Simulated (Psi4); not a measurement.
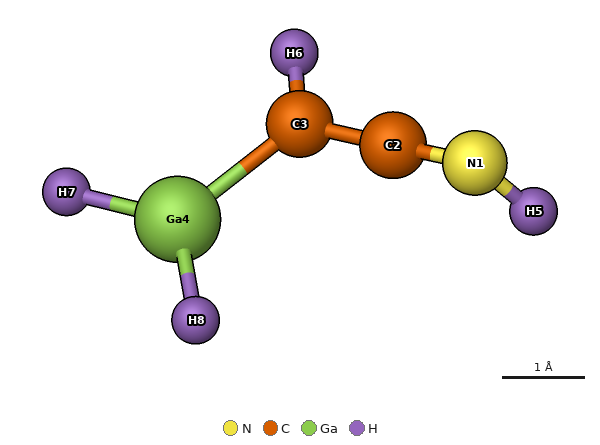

Figure 1. The input geometry (ball-and-stick view, seen at a tilt; atoms are numbered from 1 in the order of the input). Sticks mark near contacts.

# Single-point calculation, with input and output: C₂H₄GaN

- system: C₂H₄GaN, SMILES N=C=[CH][GaH2]
- method: B3LYP/def2-TZVP, RKS (Psi4 1.11)

The geometry comes from this level: PBE0-D4/def2-TZVP.

Input (job.dat):
```
memory 1.6 GB

molecule geom {
  0 1
  N      0.336900     2.061700    -0.854600
  C      0.365600     1.114900    -0.096000
  C      0.472300     0.025700     0.622800
  Ga    -0.381300    -1.593600     0.007200
  H     -0.411400     2.740600    -0.770200
  H      1.040500     0.073900     1.545200
  H     -0.231900    -2.886400     0.876300
  H     -1.190600    -1.536800    -1.330700
  units angstrom
  symmetry c1
}

set {
  basis def2-TZVP
  reference rks
  scf_type df
  guess huckel
}

e_tot = energy("b3lyp")
```

Run on 1 thread of Intel Xeon @ 2.50GHz (Skylake/Cascade Lake), 16 GiB of memory available, shared host.

Run as:
```bash
psi4 -i job.dat -o job.out -n 1
```

Log:
```
Psi4 1.11 release

   => Loading Basis Set <=

    Name: DEF2-TZVP
    Role: ORBITAL
    Keyword: BASIS

         ---------------------------------------------------------
                                   SCF
                              RKS Reference
                        1 Threads,   1525 MiB Core
         ---------------------------------------------------------

  ==> Geometry <==

    Molecular point group: c1
    Full point group: C1

    Geometry (in Angstrom), charge = 0, multiplicity = 1:

       Center              X                  Y                   Z               Mass
    ------------   -----------------  -----------------  -----------------  -----------------
         N            0.447827358804     2.682678522914    -0.811106340237    14.003074004430
         C            0.476527358804     1.735878522914    -0.052506340237    12.000000000000
         C            0.583227358804     0.646678522914     0.666293659763    12.000000000000
         GA          -0.270372641196    -0.972621477086     0.050693659763    68.925573500000
         H           -0.300472641196     3.361578522914    -0.726706340237     1.007825032230
         H            1.151427358804     0.694878522914     1.588693659763     1.007825032230
         H           -0.120972641196    -2.265421477086     0.919793659763     1.007825032230
         H           -1.079672641196    -0.915821477086    -1.287206340237     1.007825032230

  Running in c1 symmetry.

  Rotational constants: A =      0.77723  B =      0.06976  C =      0.06434 [cm^-1]
  Rotational constants: A =  23300.87935  B =   2091.27783  C =   1929.00931 [MHz]
  Nuclear repulsion =  206.759086002099480

  Charge       = 0
  Multiplicity = 1
  Electrons    = 54
  Nalpha       = 27
  Nbeta        = 27

  ==> Algorithm <==

  SCF Algorithm Type is DF.
  DIIS enabled.
  MOM disabled.
  Fractional occupation disabled.
  Guess Type is HUCKEL.
  Energy threshold   = 1.00e-06
  Density threshold  = 1.00e-06
  Integral threshold = 1.00e-12

  ==> Primary Basis <==

  Basis Set: DEF2-TZVP
    Blend: DEF2-TZVP
    Number of shells: 65
    Number of basis functions: 165
    Number of Cartesian functions: 187
    Spherical Harmonics?: true
    Max angular momentum: 3

  ==> DFT Potential <==

   => LibXC <=

    Version 7.1.2

   => Composite Functional: B3LYP <=

    B3LYP Hyb-GGA Exchange-Correlation Functional

    Deriv               =              1
    GGA                 =           TRUE
    Meta                =          FALSE

    Exchange Hybrid     =           TRUE
    MP2 Hybrid          =          FALSE

   => Exchange Functionals <=

    0.0800   Slater exchange
    0.7200         Becke 88

   => Exact (HF) Exchange <=

    0.2000               HF

   => Correlation Functionals <=

    0.1900   Vosko, Wilk & Nusair (VWN5_RPA)
    0.8100   Lee, Yang & Parr

   => LibXC Density Thresholds  <==

    XC_HYB_GGA_XC_B3LYP:  1.00E-15

   => Molecular Quadrature <=

    Radial Scheme          =       TREUTLER
    Pruning Scheme         =           NONE
    Nuclear Scheme         =       TREUTLER

    Blocking Scheme        =         OCTREE
    BS radius alpha        =              1
    Pruning alpha          =              1
    Radial Points          =             75
    Spherical Points       =            302
    Total Points           =         173834
    Total Blocks           =           1369
    Max Points             =            256
    Max Functions          =            158
    Weights Tolerance      =       1.00E-15

   => Loading Basis Set <=

    Name: (DEF2-TZVP AUX)
    Role: JKFIT
    Keyword: DF_BASIS_SCF

  ==> Integral Setup <==

  DFHelper Memory: AOs need 0.119 GiB; user supplied 0.500 GiB.
  SCF_SUBTYPE=INCORE selected. In-core MEM_DF algorithm will be used.
  Using in-core AOs.

  ==> MemDFJK: Density-Fitted J/K Matrices <==

    J tasked:                   Yes
    K tasked:                   Yes
    wK tasked:                   No
    Memory [MiB]:               511
    Algorithm:                 Core
    Schwarz Cutoff:           1E-12
    Mask sparsity (%):       3.8494
    Fitting Condition:        1E-10

   => Auxiliary Basis Set <=

  Basis Set: (DEF2-TZVP AUX)
    Blend: DEF2-UNIVERSAL-JKFIT
    Number of shells: 159
    Number of basis functions: 565
    Number of Cartesian functions: 722
    Spherical Harmonics?: true
    Max angular momentum: 5

  Cached 100.0% of DFT collocation blocks in 0.618 [GiB].

  Minimum eigenvalue in the overlap matrix is 7.2898930932E-05.
  Reciprocal condition number of the overlap matrix is 1.0429475909E-05.
    Using symmetric orthogonalization.

  ==> Pre-Iterations <==

   -------------------------------------------------------
    Irrep   Nso     Nmo     Nalpha   Nbeta   Ndocc  Nsocc
   -------------------------------------------------------
     A        165     165      27      27      27       0
   -------------------------------------------------------
    Total     165     165      27      27      27       0
   -------------------------------------------------------

  ==> Iterations <==

                           Total Energy        Delta E     RMS |[F,P]|

   @DF-RKS iter   1: -2055.95595069364754   -2.05596e+03   1.76239e-02 DIIS/ADIIS
   @DF-RKS iter   2: -1988.12476366409987    6.78312e+01   6.02402e-02 DIIS/ADIIS
   @DF-RKS iter   3: -2057.64299973638026   -6.95182e+01   6.93992e-03 DIIS/ADIIS
   @DF-RKS iter   4: -2057.37844413858329    2.64556e-01   7.77422e-03 DIIS/ADIIS
   @DF-RKS iter   5: -2058.24793900843406   -8.69495e-01   1.69364e-03 DIIS/ADIIS
   @DF-RKS iter   6: -2058.26378182064082   -1.58428e-02   9.24757e-04 DIIS/ADIIS
   @DF-RKS iter   7: -2058.27559277317278   -1.18110e-02   1.96169e-04 DIIS/ADIIS
   @DF-RKS iter   8: -2058.27618450942600   -5.91736e-04   7.38810e-05 DIIS
   @DF-RKS iter   9: -2058.27624930372031   -6.47943e-05   2.27813e-05 DIIS
   @DF-RKS iter  10: -2058.27625509142217   -5.78770e-06   3.78873e-06 DIIS
   @DF-RKS iter  11: -2058.27625525253916   -1.61117e-07   9.26468e-07 DIIS
  Energy and wave function converged.

  ==> Post-Iterations <==

   Electrons on quadrature grid:
      Ntotal   =   54.0000162197 ; deviation = 1.622e-05

    Orbital Energies [Eh]
    ---------------------

    Doubly Occupied:

       1A   -372.551064     2A    -45.915546     3A    -40.669747
       4A    -40.665416     5A    -40.665407     6A    -14.336656
       7A    -10.252445     8A    -10.171985     9A     -5.492217
      10A     -3.781969    11A     -3.771267    12A     -3.770861
      13A     -0.945817    14A     -0.835866    15A     -0.829626
      16A     -0.828740    17A     -0.827413    18A     -0.824769
      19A     -0.750236    20A     -0.579741    21A     -0.486421
      22A     -0.464340    23A     -0.396881    24A     -0.378420
      25A     -0.306926    26A     -0.300999    27A     -0.254242

    Virtual:

      28A     -0.064943    29A     -0.013482    30A      0.021232
      31A      0.030735    32A      0.051376    33A      0.061527
      34A      0.097698    35A      0.109904    36A      0.130690
      37A      0.163266    38A      0.177104    39A      0.184246
      40A      0.210476    41A      0.228227    42A      0.242587
      43A      0.250732    44A      0.267522    45A      0.287166
      46A      0.302412    47A      0.312458    48A      0.339424
      49A      0.342193    50A      0.375972    51A      0.379309
      52A      0.392606    53A      0.426352    54A      0.452523
      55A      0.458549    56A      0.478111    57A      0.486484
      58A      0.520262    59A      0.553328    60A      0.612602
      61A      0.629524    62A      0.651862    63A      0.732636
      64A      0.753563    65A      0.768026    66A      0.791511
      67A      0.825602    68A      0.875406    69A      0.884017
      70A      0.913880    71A      0.921524    72A      0.968421
      73A      0.979478    74A      1.021937    75A      1.050071
      76A      1.088193    77A      1.090556    78A      1.116396
      79A      1.122282    80A      1.170798    81A      1.206595
      82A      1.241160    83A      1.261763    84A      1.309029
      85A      1.341325    86A      1.382719    87A      1.439866
      88A      1.473737    89A      1.499043    90A      1.574231
      91A      1.594679    92A      1.634598    93A      1.702338
      94A      1.732560    95A      1.761765    96A      1.821837
      97A      1.851408    98A      1.898922    99A      1.922490
     100A      2.018318   101A      2.029012   102A      2.040915
     103A      2.105499   104A      2.154620   105A      2.192321
     106A      2.274930   107A      2.279496   108A      2.320362
     109A      2.325152   110A      2.343349   111A      2.359597
     112A      2.379261   113A      2.450174   114A      2.493928
     115A      2.539816   116A      2.595901   117A      2.627382
     118A      2.645251   119A      2.680966   120A      2.710158
     121A      2.754777   122A      2.776419   123A      2.803637
     124A      2.843431   125A      2.891304   126A      2.931632
     127A      2.968757   128A      3.015660   129A      3.048109
     130A      3.091760   131A      3.145047   132A      3.171538
     133A      3.214568   134A      3.239639   135A      3.347887
     136A      3.358609   137A      3.449543   138A      3.517781
     139A      3.565657   140A      3.623876   141A      3.652316
     142A      3.687411   143A      3.748032   144A      3.973418
     145A      4.111910   146A      4.125662   147A      4.281559
     148A      4.334571   149A      4.467934   150A      4.547134
     151A      4.574227   152A      4.640381   153A      4.681993
     154A      4.702999   155A      5.165773   156A      5.181712
     157A      5.365449   158A      5.532713   159A      5.591457
     160A      5.644170   161A      5.730813   162A      5.964645
     163A     22.544694   164A     23.308293   165A     32.044263

    Final Occupation by Irrep:
              A
    DOCC [    27 ]
    NA   [    27 ]
    NB   [    27 ]

  @DF-RKS Final Energy: -2058.27625525253916

   => Energetics <=

    Nuclear Repulsion Energy =            206.7590860020994796
    One-Electron Energy =               -3274.3059985723270984
    Two-Electron Energy =                1085.2434360655431647
    DFT Exchange-Correlation Energy =     -75.9727787478547754
    Empirical Dispersion Energy =           0.0000000000000000
    VV10 Nonlocal Energy =                  0.0000000000000000
    Total Energy =                      -2058.2762552525391584

Computation Completed

Properties will be evaluated at   0.000000,   0.000000,   0.000000 [a0]

Properties computed using the SCF density matrix

 Multipole Moments:

 ------------------------------------------------------------------------------------
     Multipole            Electronic (a.u.)      Nuclear  (a.u.)        Total (a.u.)
 ------------------------------------------------------------------------------------

 L = 1.  Multiply by 2.5417464519 to convert [e a0] to [Debye]
 Dipole X            :         -1.7711693            1.4401175           -0.3310517
 Dipole Y            :         -6.8840317            7.1772559            0.2932242
 Dipole Z            :          0.2412324            0.1342795            0.3755118
 Magnitude           :                                                    0.5801593

 ------------------------------------------------------------------------------------

	total time  =         16 seconds =       0.27 minutes

    Psi4 run time: 0:00:15.81
```

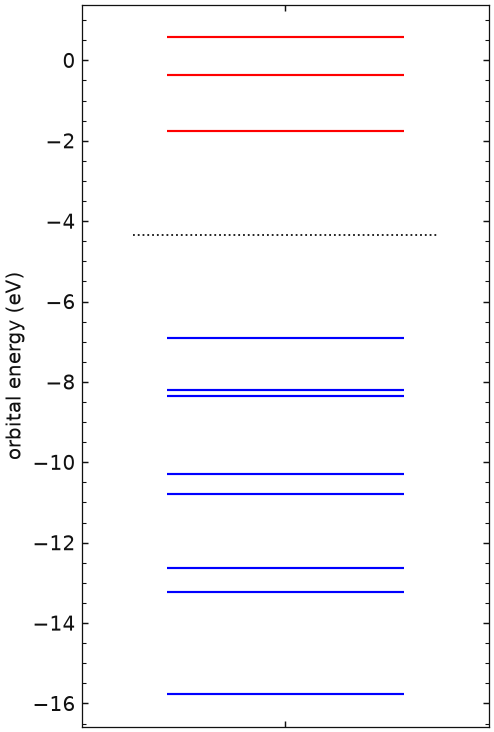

Figure 2. Orbital energies near the frontier; the dotted line parts filled from empty levels, and levels within 0.02 eV of each other stand side by side. Highest filled −6.92 eV, lowest empty −1.77 eV, 5.15 eV apart.

Summary:

- outcome: converged
- total energy: −2058.276255 hartree
- basis functions: 165
- HOMO: −6.92 eV
- LUMO: −1.77 eV
- dipole moment: 1.47 D
- wall time: 18 s
- peak memory: 0.97 GiB
